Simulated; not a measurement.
# STM images of O₂ on hBN, other site

Constant-current images of O₂ on hBN, other site, simulated with PBE-D4, 6 × 6 k-points in the plane, at a sample bias of −0.8 V. Heights count from the topmost atom.

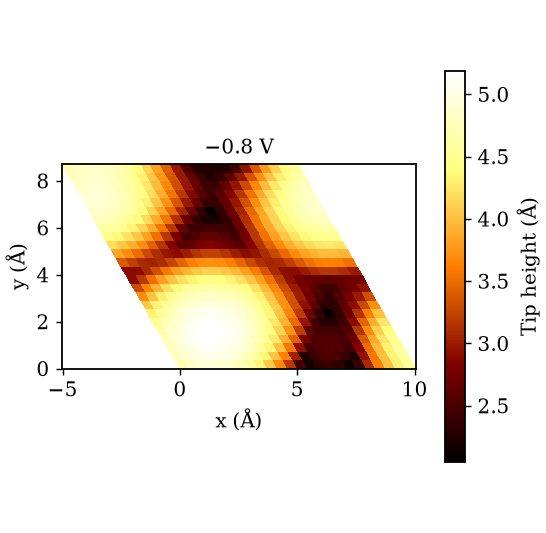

At −0.8 V, where electrons tunnel out of filled states of the sample, the tip stands highest 0.8 Å beside an O atom of the outermost layer, and its height varies by 3.14 Å. The images rest on the density of states at the tip's centre (Tersoff–Hamann), without a real tip's shape or forces.

Measured cost: 9.3 min on 4 threads of Arm Neoverse V2, shared host (SCF and DOS, PBE-D4, spin-polarised, B8N8O, 34 atoms, k-mesh 6×6×1, cutoff 420 eV).
